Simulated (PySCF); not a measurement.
## Electronic structure of C$_{7}$H$_{7}$O (doublet) in real space

```tsv
atom	x (Å)	y (Å)	z (Å)
C	2.6518	0.2849	0.2239
C	1.6883	-0.3060	-0.5063
C	0.2984	-0.1787	-0.2564
C	-0.7269	-0.7984	-1.0173
C	-1.9534	-0.4883	-0.5353
C	-1.8418	0.4086	0.6441
C	-0.3340	0.5974	0.8079
O	0.1935	1.2723	1.6711
H	3.6944	0.1540	-0.0105
H	2.4024	0.9067	1.0657
H	1.9597	-0.9299	-1.3516
H	-0.5322	-1.4317	-1.8660
H	-2.8959	-0.8266	-0.9277
H	-2.3343	1.3711	0.4892
H	-2.2743	-0.0275	1.5473
```

Geometry: GFN2-xTB.

Computed with PySCF, UKS B3LYP, pcH-1 on C H O, non-relativistic, mean-field spin-orbit, GIAO.

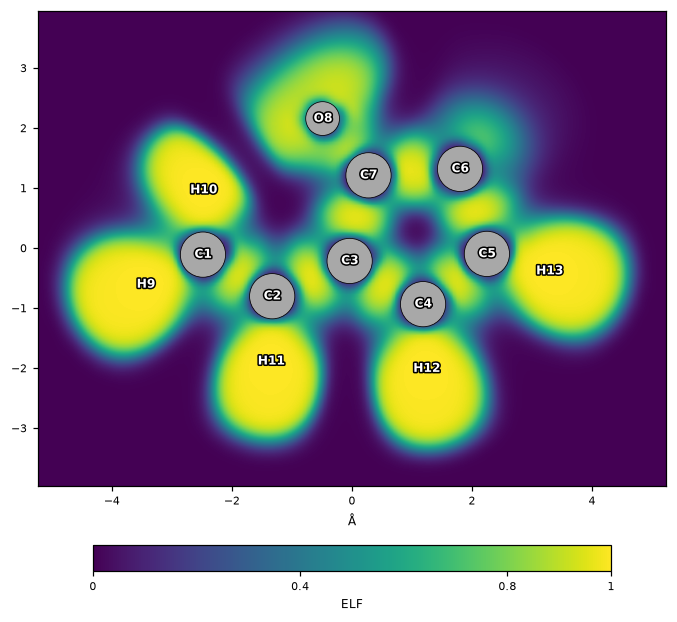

Figure 1. ELF on the plane of atoms C4, C3 and C7. Grey discs cover the atomic cores.

What does the map show?

Answer. The plane passes through C, O and H nuclei. C–O (1.22 Å): the ELF peaks at about 0.85 between the atoms: a multiple bond. C–C (1.35 Å): the ELF peaks at about 0.95 between the atoms: localised, covalent bonding. C–H (1.08 Å): the ELF climbs to about 1 towards the hydrogen, as it does in any bond to H; a covalent bond by its length. C–C (1.42 Å): the ELF peaks at about 0.95 between the atoms; a covalent bond. C–C (1.46 Å): the ELF peaks at about 0.95 between the atoms (a shared electron pair). The ELF also peaks beside O8, away from the bonds: non-bonding electrons, paired or unpaired.

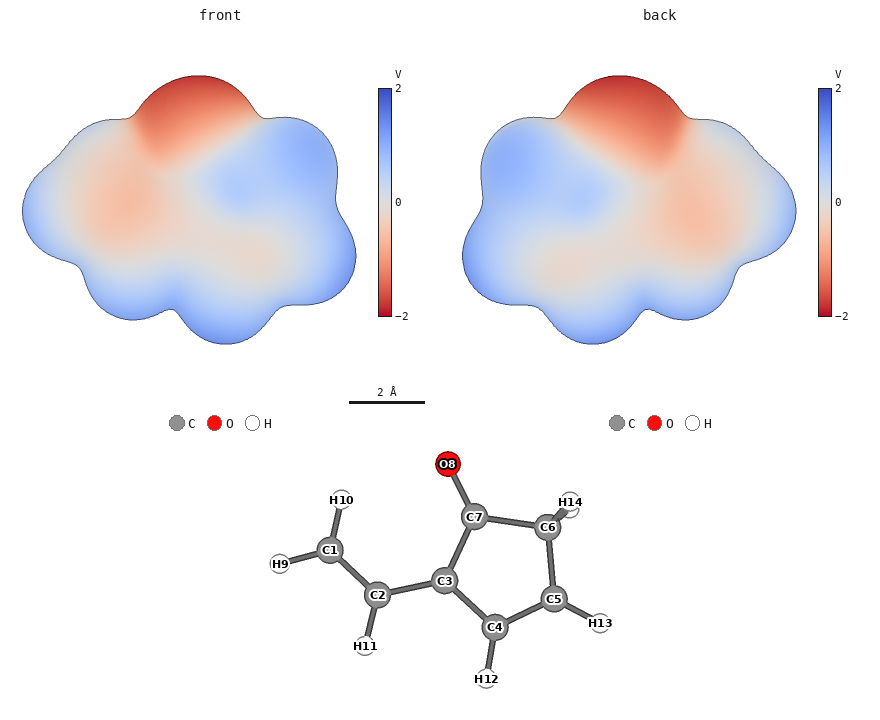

Figure 2. The electrostatic potential painted on the density surface at 0.002 e/bohr³, seen from the front and from behind; red is negative and blue positive. The bare structure is drawn below in the same view.

Describe the electrostatic potential map.

Answer. The most negative region (about −1.8 V) lies over O8, the most positive (about +1.2 V) over H12 and H13. O8 is a likely acceptor of a hydrogen bond.

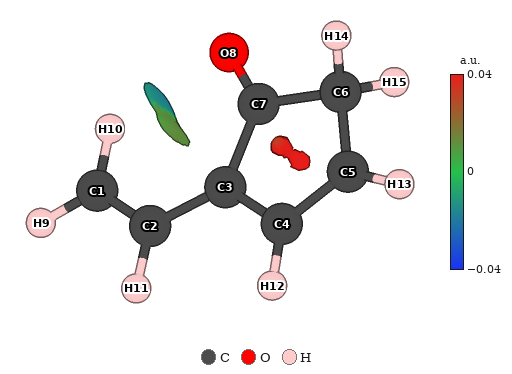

Figure 3. Non-covalent interaction (NCI) plot: the surface where the reduced density gradient is 0.5, for densities under 0.05 a.u., coloured by sign(λ₂)ρ; seen at a tilt.

What holds or crowds the atoms apart from the covalent bonds?

Answer.
- Between H10 and C1 on one side and O8 on the other: a weak contact, attractive (blue-green) on one side and crowded (olive to red) on the other
- Inside the ring or cage of C3, C4, C5, C6 and C7: steric crowding (red)

Timing: the PySCF run behind this (15 atoms in its input) took 63 s of wall time on one thread of Arm Neoverse V2, with a peak memory of 0.97 GiB. The host was shared with other jobs, which can slow a run.
